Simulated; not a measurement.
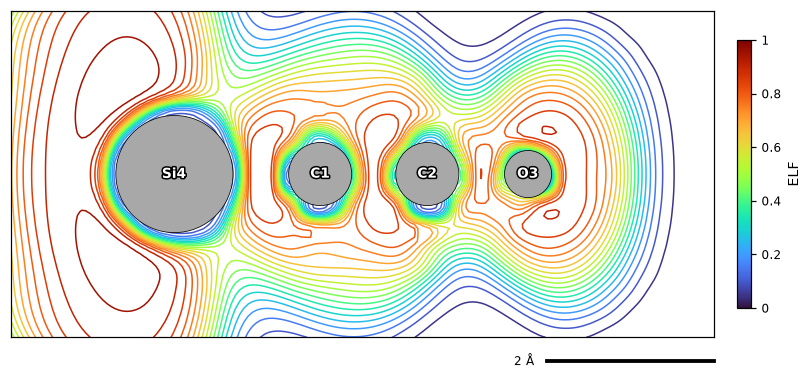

Figure 1: C$_{2}$OSi (SMILES O=[C]C#[Si-]) (charge −1, doublet). ELF on a plane that holds the molecular axis. Grey discs cover the atomic cores.

Geometry: PBE0-D3(BJ)/def2-SVPD; the highest occupied orbital lies above zero, a sign that basis and functional describe the outermost electron poorly.

Computed with isolated molecule in a Gaussian basis; Kohn-Sham density functional theory, functional PBE0.

What do the fields say about this system?

Answer. Atoms in the plane: C, O and Si. C–O (1.20 Å): the ELF peaks at about 0.85 between the atoms; a short, multiple covalent bond. C–C (1.28 Å): the ELF peaks at about 0.90 between the atoms: a multiple bond. C–Si (1.74 Å): the ELF peaks at about 0.90 between the atoms, as expected for localised, covalent bonding. The ELF also peaks beside Si4 and O3, away from the bonds: non-bonding electrons, paired or unpaired.

Time and hardware: the run behind this (4 atoms in its input) needed 19 s (wall time) on one thread of Arm Neoverse V1. Command: `dft run input.yaml --threads 1 --pin off --max-ram 2610MiB --events-out events.jsonl --progress --plain --runs-dir runs`. The host was shared, and the program was a development build.
